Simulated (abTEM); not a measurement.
# Intensity of 1 −1 0 against tilt in KMgF₃

KMgF₃, cubic, space group Pm3̄m (No. 221); a = 4.022 Å. A beam of 200 keV electrons is tilted in steps through the Bragg condition of 1 −1 0 (1.0 on the axis, a tilt of 4.41 mrad), in a multislice simulation (abTEM) with the atoms at rest. It is also turned 55 mrad off the zone axis [110], so that at the Bragg condition 95 % or more of the intensity stays in the row of reflections through the direct beam and 1 −1 0.

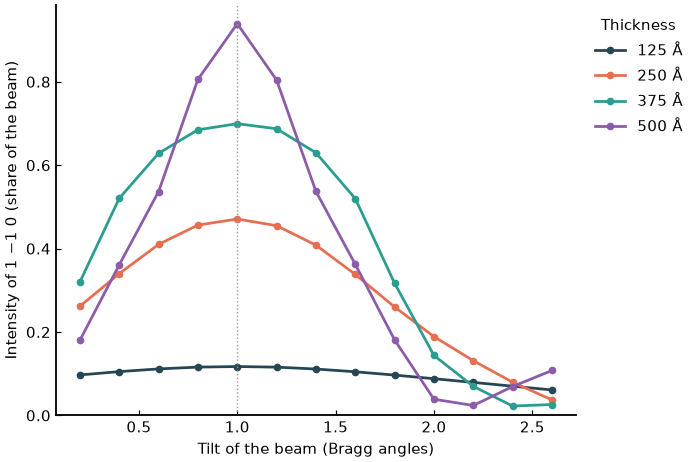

Behind 125 Å the curve is a single broad hump of 12 %. Behind 500 Å the highest value shown is 94 %, at the Bragg condition.

Measured cost: 42 s on 1 thread of Arm Neoverse N1, shared host (abTEM, rocking curves, KMgF3).
